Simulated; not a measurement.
# Single-point calculation of Sn5Se2S3

Sn5Se2S3 (R-3m, 10 atoms in the cell), computed with DFT, PBE, plane waves, PAW, no spin polarisation.

The structure was made by a generator, so it may or may not be a known phase.

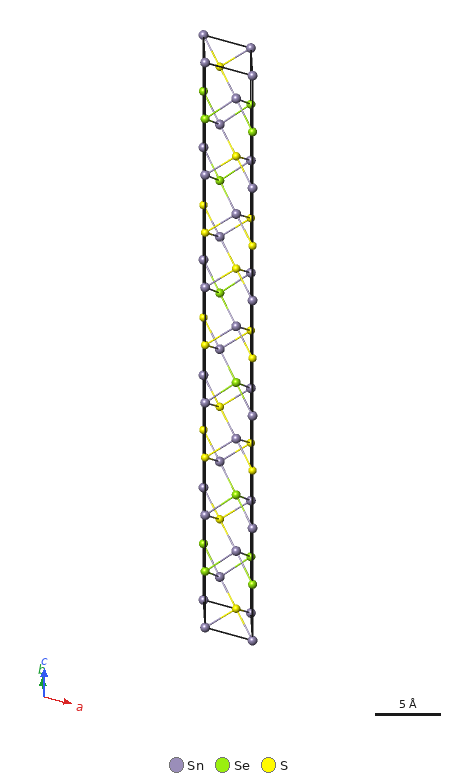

**Figure 1.** The structure as given in the input (ball-and-stick view of the cell 3 times as large as that of the calculation, set on its symmetry axes, seen at an oblique angle). An atom can appear more than once, as a periodic image. Near neighbours in the periodic cell (some may lie outside the picture): Sn has 3 S at 2.93 to 2.94 Å and 3 Se at 3.02 Å; Sn has 6 S at 2.94 Å; Se has 6 Sn at 3.02 Å; S has 6 Sn at 2.93 to 2.94 Å.

### Summary

| quantity | value |
| --- | --- |
| outcome | converged |
| space group (tolerance 0.01 Å) | R-3m (166) |
| electrons treated | 120 |
| free energy | −43769.5668 eV |
| Fermi energy | 8.722 eV |
| gap on the k-point mesh | 0.24 eV |
| pressure | 0.00 GPa |
| largest force (length of the vector) | 0.004 eV/Å |
| hardware | 4 threads of Intel Xeon (Sapphire Rapids), 128 GiB of memory available, shared host |
| wall time | 76 s (CPU time 4.8 min) |
| peak memory | 2.1 GiB |

### Notes

Settings chosen away from the usual ones: scf.eigensolver.kind set to davidson; basis.precision set to f64.

### Input file
```yaml
crystal:
  lattice:
    - [2.0986311813, 1.2116452941, 17.1214934988]
    - [-2.0986311813, 1.2116452941, 17.1214934988]
    - [0.0, -2.4232905382, 17.1214935024]
  atoms:
    - { symbol: Sn, position: [0.198906, 0.198906, 0.198906] }
    - { symbol: Sn, position: [0.801094, 0.801094, 0.801094] }
    - { symbol: Sn, position: [0.397833, 0.397833, 0.397833] }
    - { symbol: Sn, position: [0.0, 0.0, 0.0] }
    - { symbol: Sn, position: [0.602167, 0.602167, 0.602167] }
    - { symbol: Se, position: [0.099487, 0.099487, 0.099487] }
    - { symbol: Se, position: [0.900513, 0.900513, 0.900513] }
    - { symbol: S, position: [0.5, 0.5, 0.5] }
    - { symbol: S, position: [0.698937, 0.698937, 0.698937] }
    - { symbol: S, position: [0.301063, 0.301063, 0.301063] }
basis:
  ecutwfc: 420
  precision: f64
kpoints:
  mp_grid: { grid: [12, 12, 12] }
hamiltonian:
  xc: pbe
scf:
  occupations: { method: gaussian, width: 0.01 }
  eigensolver: { kind: davidson }
output:
  forces: true
  eigenvalues: true
  stress: true
```

Run as:
```bash
dft run input.yaml --threads 4 --pin off --max-ram 8192MiB --backend cpu --events-out ev --progress --plain --runs-dir out
```

### Log
```
basis.fft_grid_basis auto: the FFT boxes are laid along the combinations [[1, 0, -1], [0, 1, -1], [0, 0, 1]] of the cell's own vectors, 4.197, 4.197 and 17.292 Å long. The dense box has 30×30×120 points. Along the cell's own vectors, as sized, it would have 120×120×120, 16.00 times as many. Of the 12 symmetry operations that the crystal satisfies within crystal.symmetry.tolerance (time reversal apart; of a slab, those that keep its plane) the dense box along the cell's own vectors carries 12, and the one as laid loses 8 of those. basis.fft_grid_basis: typed keeps the cell's own vectors: state it where this run's energies or levels are differenced outside the engine with another run's, or held beside a run that keeps those vectors.
Engine: dft, x86_64-unknown-linux-gnu
Pseudopotentials: kind: paw
Pseudopotential: Sn, paw, valence charge 14, recommended cutoff 420 eV (normal), Sn.paw
Pseudopotential: Se, paw, valence charge 16, recommended cutoff 420 eV (normal), Se.paw
Pseudopotential: S, paw, valence charge 6, recommended cutoff 420 eV (normal), S.paw
Functional definition: PBE
  parameter kappa = 0.804
  parameter beta = 0.06672455060314922
  exchange = pbe_x(kappa = kappa, mu = beta*pi^2/3)
  correlation = pbe_c(beta = beta)
Crystal: 10 atoms, lattice volume = 261.219 Å³
Basis set: ecut = 420 eV, 5013 PW (Γ), FFT grids on a1−a3, a2−a3, a3, exchange–correlation on 60×60×240 points (8 copies of the dense FFT grid, shifted against one another)
Bands: 72, of which v1, the nominal top of the filled ones, is band 60 counted from 1 (59 counted from 0)
Symmetry: 12 space group operations
Space group: R-3m (ITA 166), of the structure as read, at distance tolerance 6.4e-5 Å
k-points: 189 of 1728
Non-local potential: Sn, projectors of the file, l = 0: 2, l = 1: 2, l = 2: 2, l = 3: 2
Non-local potential: Se, projectors of the file, l = 0: 2, l = 1: 2, l = 2: 3, l = 3: 1
Non-local potential: S, projectors of the file, l = 0: 2, l = 1: 2, l = 2: 2
PAW form: soft (Blöchl's): semilocal exchange-correlation on the pseudo side does not see the compensation charge
PAW one-centre angular grid: Sn, 590 points (default); XC on 64 Gauss nodes
PAW one-centre angular grid: Se, 590 points (default); XC on 64 Gauss nodes
PAW one-centre angular grid: S, 110 points (default); XC on 64 Gauss nodes
Initial density: superposition of atomic densities (neutral atoms: chi_scale 0, normalization atom), corrected by the library's trained network
Initial wavefunctions: pseudopotential atomic-orbital guess
Functional: x = pbe(κ = 0.804, μ = 0.2195149727645171), c = pbe(β = 0.06672455060314922)
SCF iter   1: F=—  HF=-43769.564551 eV  |F-HF|=—  |Δ(HF+E_count)|=         —  Δρ=8.98e-4  dr2=5.00e-3  ethr=1.77e-3  ⟨swp⟩=9.3  Hψ=55897  notcnv=8
preconditioner: auto → Resta (q_TF=auto, 2.397 Å⁻¹)  ε∞=3.0  [insulator: Δε(μ)=0.235 eV  Ē_g=16.257 eV  σ=0.010 eV  W_gap=1.00  n_scr=66 (ndim 8)  ℏωp=23.0 eV  f_vac=0.003  D(μ)=0.00/eV (n_scr^D=0)  ε∞_Penn≈3.0]
SCF iter   2: F=—  HF=-43769.566730 eV  |F-HF|=—  |Δ(HF+E_count)|=   2.18e-3  Δρ=4.84e-4  dr2=1.03e-3  ethr=4.17e-6  ⟨swp⟩=7.7  Hψ=46418  notcnv=0  defer=452
SCF iter   3: F=—  HF=-43769.566908 eV  |F-HF|=—  |Δ(HF+E_count)|=   1.78e-4  Δρ=1.33e-4  dr2=2.12e-4  ethr=8.58e-7  ⟨swp⟩=5.5  Hψ=31922  notcnv=0  defer=103
automatic band count: iteration 3 solves 69 bands in place of 72: the levels show a gap, and the empty bands left out lie too high to hold charge; the band table lists the bands solved (type scf.n_extra_bands for more)
iter 4 solved again at ethr=1.16e-8 eV; its pass at ethr=1.77e-7 eV (dr2=1.39e-5 eV) is discarded
SCF iter   4: F=—  HF=-43769.566925 eV  |F-HF|=—  |Δ(HF+E_count)|=   1.69e-5  Δρ=4.84e-5  dr2=1.61e-5  ethr=1.16e-8  ⟨swp⟩=5.0  Hψ=62047  notcnv=0
automatic band count: iteration 4 solves 68 bands in place of 69: the levels show a gap, and the empty bands left out lie too high to hold charge; the band table lists the bands solved (type scf.n_extra_bands for more)
eigensolver tolerance schedule calibrated: the retry pair's looser diagonalisation under-reported the residual by θ = 0.13 (0.11/decade); ethr = c·dr2/N_el runs at the constant in force after the calibration composes with the one it found (an armed cap, an earlier calibration), c = 7.8e-2
SCF iter   5: F=—  HF=-43769.566829 eV  |F-HF|=—  |Δ(HF+E_count)|=   9.57e-5  Δρ=1.45e-5  dr2=1.57e-6  ethr=1.04e-8  ⟨swp⟩=3.0  Hψ=27410  notcnv=0
SCF iter   6: F=—  HF=-43769.566830 eV  |F-HF|=—  |Δ(HF+E_count)|=   6.67e-7  Δρ=5.86e-6  dr2=1.04e-7  ethr=1.02e-9  ⟨swp⟩=4.7  Hψ=32777  notcnv=0
SCF iter   7: F=-43769.566830 eV  HF=-43769.566830 eV  |F-HF|=8.80e-10  |Δ(HF+E_count)|=   1.31e-7  Δρ=2.02e-6  dr2=1.58e-8  ethr=6.75e-11  ⟨swp⟩=4.1  Hψ=40439  notcnv=0
SCF 1 converged in 7 iterations: F = -43769.566830 eV  dr2 = 1.58e-8
  Residual-converged pass: ⟨swp⟩=3.8  Hψ=27447  notcnv=0  max |occ|·‖R‖ = 6.7e-6 eV (tolerance 6.7e-6 eV)  dr2=1.57e-8  dr2_onsite=9.80e-9  max |Δocc| = 2.0e-66
  greatest PAW one-centre occupation: 1.000 electrons in one spin orbital (limit 2), on the Se atom at site 6 (counted from 0), in its partial waves of l = 2
SCF converged after 7 iterations
Free energy (F): -43769.566830 eV
Harris-Foulkes:  -43769.566830 eV  (|F-HF|=8.80e-10)
Internal energy: -43769.566830 eV  (E = F + TS)
E sigma→0 (E₀):  -43769.566830 eV
Fermi energy:    8.721799 eV
--- Per-component energies (eV) ---
  E_band       = -1292.057984
  E_kinetic    = 1476.757652
  E_local      = -10722.038966  (includes V_loc(G=0)·N_el)
  E_nonlocal   = -1270.604506
  E_hartree    = 5742.100889
  E_xc         = -2415.742823
  E_vxc        = -940.442233  (∫ρ·V_xc dr)
  E_paw        = -26284.449795  (= ΣΔE_a)
  E_vpaw       = -1319.929219  (= ΣTr[D̂ρ^β])
  E_aug_tail   = -0.001167  (compensation charges beyond the density's cutoff)
  E_ewald      = -10295.588114
  E_smearing   = -0.000000  (= −TS)
  E_closure    = -0.000000  (closes the sum)
  Σ components = -43769.566830   (vs F -43769.566830, Δ=0.00e0)
--- Forces (eV/Å), atoms counted from 1 ---
  atom   1  Sn     0.00000000     0.00000000     0.00200329
  atom   2  Sn    -0.00000000    -0.00000000    -0.00200329
  atom   3  Sn     0.00000000     0.00000000     0.00365036
  atom   4  Sn     0.00000000     0.00000000     0.00000000
  atom   5  Sn    -0.00000000    -0.00000000    -0.00365036
  atom   6  Se    -0.00000000    -0.00000000    -0.00085508
  atom   7  Se     0.00000000     0.00000000     0.00085508
  atom   8  S     -0.00000000    -0.00000000    -0.00000000
  atom   9  S     -0.00000000     0.00000000     0.00114454
  atom  10  S      0.00000000    -0.00000000    -0.00114454
  max |Σ_I F_I| component: 1.30e-18 eV/Å
--- Stress (GPa, compression-positive) ---
       -0.000603       0.000000       0.000000
        0.000000      -0.000603      -0.000000
        0.000000      -0.000000      -0.004672
  P = ⅓ Tr σ = -0.0020 GPa (-0.020 kbar)
--- Band table (eV; the first three rows and the last of 189) ---
  k-point 0: bands = ["-39.1078", "-39.1078", "-39.1054", "-39.1054", "-39.1054", "-39.1054", "-39.0942", "-39.0942", "-39.0942", "-39.0942", "-13.1302", "-13.1262", "-13.1262", "-13.1236", "-13.1236", "-13.1173", "-13.1173", "-13.1149", "-13.1149", "-13.1145", "-13.1145", "-13.1125", "-13.1125", "-13.1099", "-13.1099", "-13.1086", "-13.1078", "-13.1069", "-13.1069", "-13.1047", "-13.1047", "-13.1023", "-13.1023", "-13.0954", "-13.0954", "-5.2567", "-5.0182", "-4.9288", "-4.4102", "-4.3468", "0.7159", "0.7645", "2.2727", "2.2787", "3.5177", "6.0024", "6.0024", "6.0466", "6.0466", "6.0962", "6.0962", "6.1759", "6.6065", "6.6065", "6.6314", "6.6314", "7.1225", "7.1514", "8.2048", "8.2364", "9.4666", "9.5143", "10.0777", "10.0777", "10.1327", "10.1327", "11.2705", "11.2761"]
  k-point 1: bands = ["-39.1078", "-39.1078", "-39.1054", "-39.1054", "-39.1054", "-39.1054", "-39.0942", "-39.0942", "-39.0942", "-39.0942", "-13.1299", "-13.1268", "-13.1251", "-13.1244", "-13.1236", "-13.1178", "-13.1162", "-13.1158", "-13.1143", "-13.1139", "-13.1138", "-13.1129", "-13.1114", "-13.1101", "-13.1093", "-13.1087", "-13.1076", "-13.1071", "-13.1070", "-13.1049", "-13.1043", "-13.1027", "-13.1026", "-13.0960", "-13.0953", "-5.2109", "-4.9791", "-4.8843", "-4.3826", "-4.3148", "0.7610", "0.8275", "2.1890", "2.2503", "3.2543", "5.6665", "5.7253", "5.8354", "5.9497", "6.0123", "6.0862", "6.1683", "6.2231", "6.5394", "6.5718", "6.6218", "7.3756", "7.5157", "8.0741", "8.4067", "9.0599", "9.2842", "10.0341", "10.3330", "10.4899", "10.7577", "10.8108", "11.1419"]
  k-point 2: bands = ["-39.1077", "-39.1077", "-39.1054", "-39.1054", "-39.1054", "-39.1054", "-39.0942", "-39.0942", "-39.0942", "-39.0942", "-13.1302", "-13.1283", "-13.1253", "-13.1240", "-13.1220", "-13.1195", "-13.1181", "-13.1150", "-13.1132", "-13.1125", "-13.1123", "-13.1121", "-13.1105", "-13.1094", "-13.1090", "-13.1085", "-13.1084", "-13.1071", "-13.1055", "-13.1046", "-13.1036", "-13.1029", "-13.1020", "-13.0974", "-13.0949", "-5.0781", "-4.8669", "-4.7568", "-4.3060", "-4.2275", "0.9165", "0.9725", "1.9939", "2.0835", "2.6888", "4.9013", "5.2810", "5.4951", "5.5501", "5.6952", "5.7356", "5.9713", "6.1081", "6.4437", "6.5955", "7.0617", "7.1595", "7.4136", "7.7366", "8.0494", "9.4071", "10.0878", "10.1660", "10.2429", "10.2800", "10.7698", "11.1026", "11.1371"]
  k-point 188: bands = ["-39.1078", "-39.1078", "-39.1054", "-39.1054", "-39.1054", "-39.1054", "-39.0942", "-39.0942", "-39.0942", "-39.0942", "-13.1302", "-13.1262", "-13.1262", "-13.1236", "-13.1236", "-13.1171", "-13.1171", "-13.1154", "-13.1154", "-13.1145", "-13.1145", "-13.1121", "-13.1121", "-13.1106", "-13.1106", "-13.1086", "-13.1078", "-13.1061", "-13.1061", "-13.1043", "-13.1043", "-13.1031", "-13.1031", "-13.0953", "-13.0953", "-5.1947", "-5.1734", "-4.7242", "-4.6148", "-4.2528", "0.4831", "1.3654", "1.4488", "3.1018", "3.1229", "6.0024", "6.0024", "6.0466", "6.0466", "6.0963", "6.0963", "6.4996", "6.5170", "6.6000", "6.6000", "6.6380", "6.6380", "7.7086", "7.7436", "8.5485", "9.0545", "9.8962", "9.8962", "10.2526", "10.2989", "10.6190", "10.6190", "10.7613"]
```
